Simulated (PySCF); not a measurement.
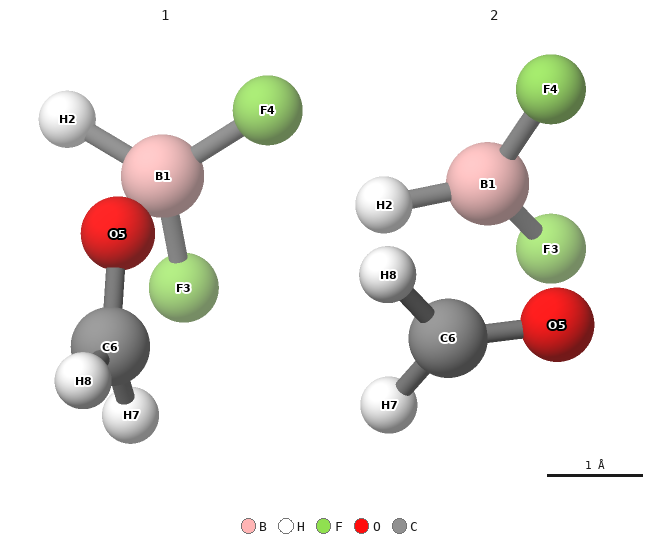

Two geometries of CH₃BF₂O (started from a transition state, displaced along its imaginary mode), drawn at one scale. One is the start of a relaxation, the other its converged end. The picture is a ball-and-stick view, seen from a free direction.

All numbers below come from RKS PBE0-D4/def2-TZVP, density fitting (PySCF). 

Which geometry has the lower energy?

Answer. Structure 1 is the relaxed one. Over 62 geometry steps the energy falls by 0.809 eV. The atom that moves furthest after the best rigid fit is O5 (1.51 Å). Largest moves by element: O 1.51 Å, H 1.23 Å, F 0.64 Å, C 0.17 Å, B 0.09 Å. Some distances before and after: B1–O5 2.302 → 1.827 Å, B1–C6 2.417 → 2.643 Å, B1–H2 1.139 → 1.199 Å, O5–C6 1.165 → 1.209 Å. Bond angles that change, for instance: H7–C6–H8 112.4° → 119.7°, H2–B1–F3 121.6° → 117.5°, O5–C6–H8 123.4° → 119.4°.

The PBE0-D4/def2-TZVP run behind this (8 atoms in its input) took 18 min on 4 threads of Intel Xeon at 2.5 GHz. The host was shared with other jobs.
